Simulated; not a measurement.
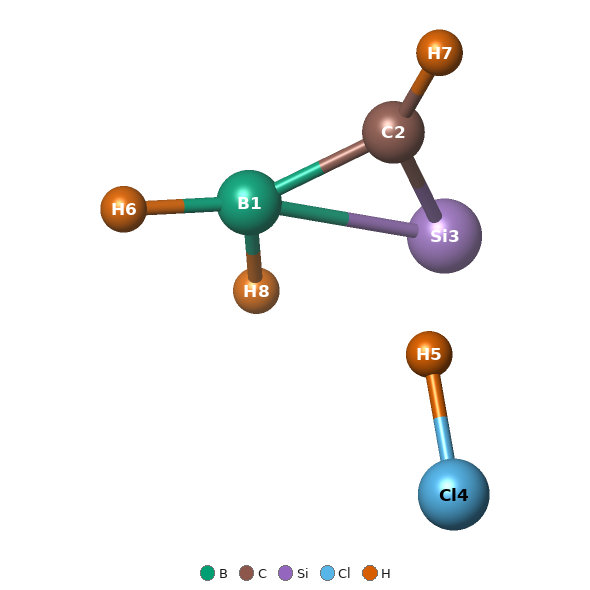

The computed structure is the end point of a PBE-D4/def2-SVP optimisation. No frequency run is at hand to confirm it as a minimum.

Give these bond angles: C2–B1–Si3, C2–B1–H6, C2–B1–H8, Si3–B1–H6, Si3–B1–H8, H6–B1–H8, B1–C2–Si3, B1–C2–H7, Si3–C2–H7, B1–Si3–C2.

```json
{"angle": "C2–B1–Si3", "degrees": "55.3"}
{"angle": "C2–B1–H6", "degrees": "142.2"}
{"angle": "C2–B1–H8", "degrees": "110.3"}
{"angle": "Si3–B1–H6", "degrees": "162.5"}
{"angle": "Si3–B1–H8", "degrees": "55.0"}
{"angle": "H6–B1–H8", "degrees": "107.5"}
{"angle": "B1–C2–Si3", "degrees": "82.5"}
{"angle": "B1–C2–H7", "degrees": "136.5"}
{"angle": "Si3–C2–H7", "degrees": "141.0"}
{"angle": "B1–Si3–C2", "degrees": "42.2"}
```

Time and hardware: the calculation behind this (8 atoms in its input) took 67 s on 2 threads of Arm Neoverse V1. The host was shared, so the time is rough. The program was a development build.
